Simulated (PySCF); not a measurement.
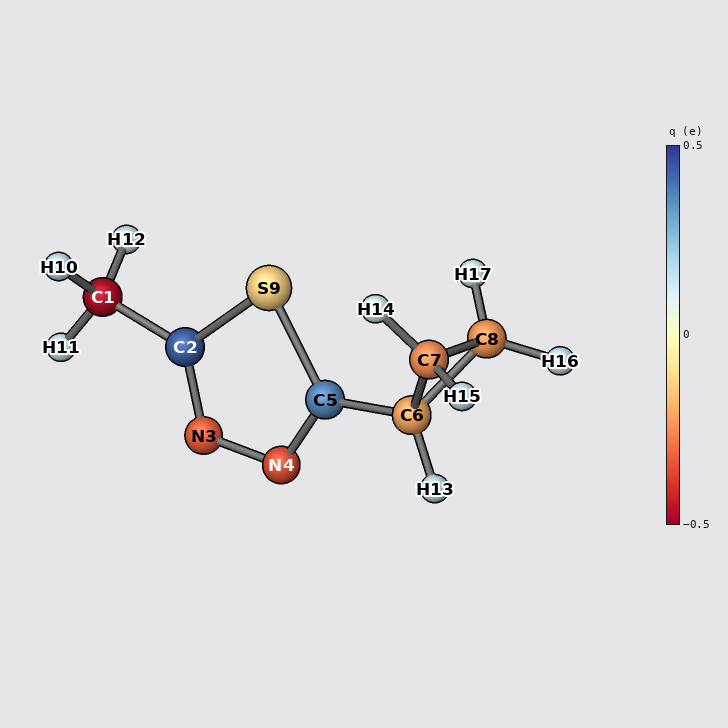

Atoms are coloured by their ESP-fitted charges. The geometry was computed by an optimisation with GFN2-xTB. No frequency run is at hand to confirm it as a minimum. Level of theory: PBE0/pcSseg-1, gas phase (PySCF 2.14.0).

Give the ESP-fitted charges atom by atom.

| atom | value (e) |
| --- | --- |
| C1 | −0.46 |
| C2 | 0.43 |
| N3 | −0.31 |
| N4 | −0.34 |
| C5 | 0.36 |
| C6 | −0.21 |
| C7 | −0.24 |
| C8 | −0.23 |
| S9 | −0.12 |
| H10 | 0.15 |
| H11 | 0.14 |
| H12 | 0.15 |
| H13 | 0.16 |
| H14 | 0.12 |
| H15 | 0.15 |
| H16 | 0.14 |
| H17 | 0.12 |

Cost: the PBE0/pcSseg-1 NMR shielding run behind this (17 atoms in its input) needed 35 s of wall time on one thread of Arm Neoverse V2, with a peak memory of 0.87 GiB. The host was shared with other jobs.
